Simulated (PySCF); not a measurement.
## Electronic structure of C7H5O2W (charge +2, quartet) in real space

```csv
atom,x (Å),y (Å),z (Å)
W,0.0000,0.3082,-0.1949
C,0.0000,1.2622,1.9645
C,-1.1700,0.4300,1.8568
C,-0.7274,-0.9136,1.6122
C,0.7274,-0.9136,1.6122
C,1.1700,0.4300,1.8568
H,0.0000,2.3550,2.1204
H,-2.2165,0.7684,1.9362
H,-1.3689,-1.8029,1.4904
H,1.3689,-1.8029,1.4904
H,2.2165,0.7684,1.9362
C,1.7003,-0.1024,-1.4997
O,2.6186,-0.3422,-2.1258
C,-1.7003,-0.1024,-1.4997
O,-2.6186,-0.3422,-2.1258
```

Core potentials replace the inner electrons of W.

Level of theory: UKS BP86, W def2-SVP with ECP60, C def2-SVP, H def2-SVP, O def2-SVP; non-relativistic Hamiltonian with scalar-relativistic core potentials where named; density fitting in PySCF.

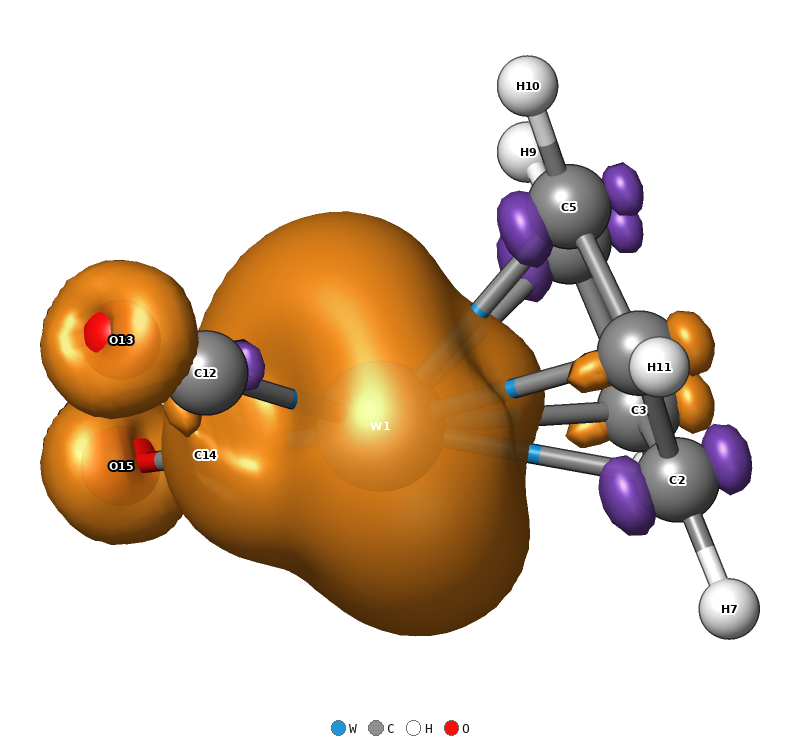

Figure 1. Isosurfaces of the spin density (α minus β) at +0.04 (orange) and −0.04 e/Å³ (purple), seen from one side.

**Which atoms carry the spin?**

The unpaired spin (3 electrons) lies mostly on W1 (about 2.3), O13 (about 0.1) and O15 (about 0.1), in electrons by Hirshfeld's partition.

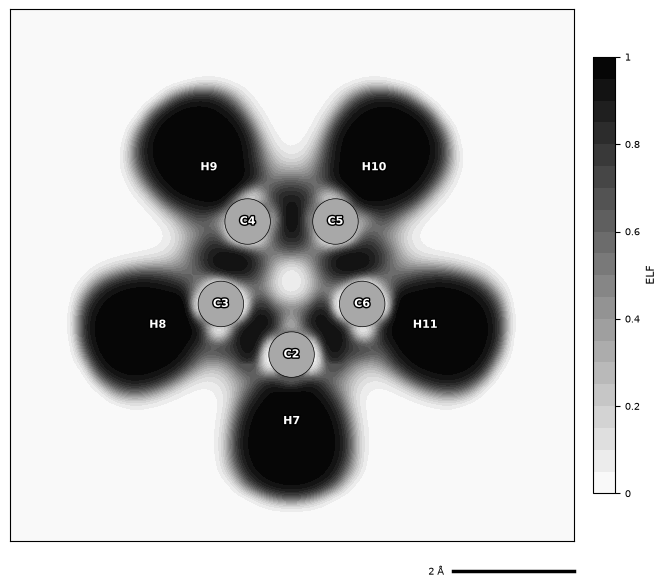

Figure 2. Electron localisation function on the plane of atoms C4, C3 and H8. Grey discs cover the atomic cores.

**Read the bonding off the picture.**

Atoms in the plane: C and H. C–C (1.44 Å): the ELF peaks at about 0.95 between the atoms (localised, covalent bonding). C–H (1.10 Å): the ELF climbs to about 1 towards the hydrogen, as it does in any bond to H (an ordinary covalent bond to hydrogen).

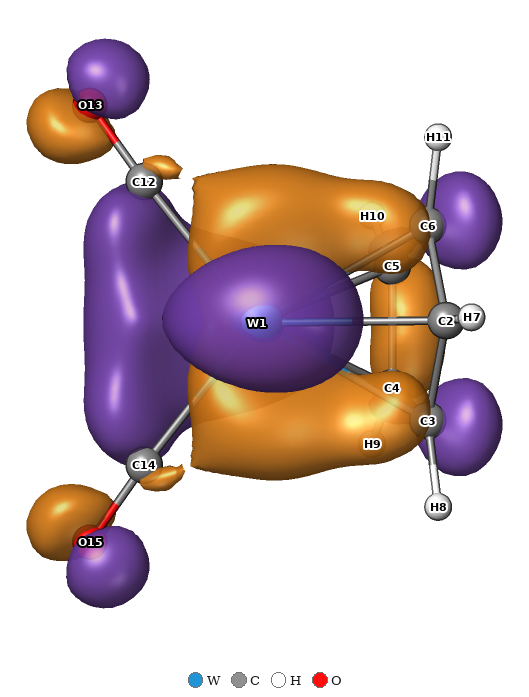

Figure 3. The HOMO (α) at ±0.08 Å⁻³ᐟ² (orange and purple are the two phases), seen across its widest extent.

**Describe this orbital and give its energy.**

By Hirshfeld shares it lies mainly on W1 (about 70 %). Its energy is −16.12 eV.

Cost: the PySCF run behind this (15 atoms in its input) took 4.2 min of wall time on 4 threads of Intel Xeon at 2.5 GHz (Skylake/Cascade Lake). The host was shared, so the time is rough.
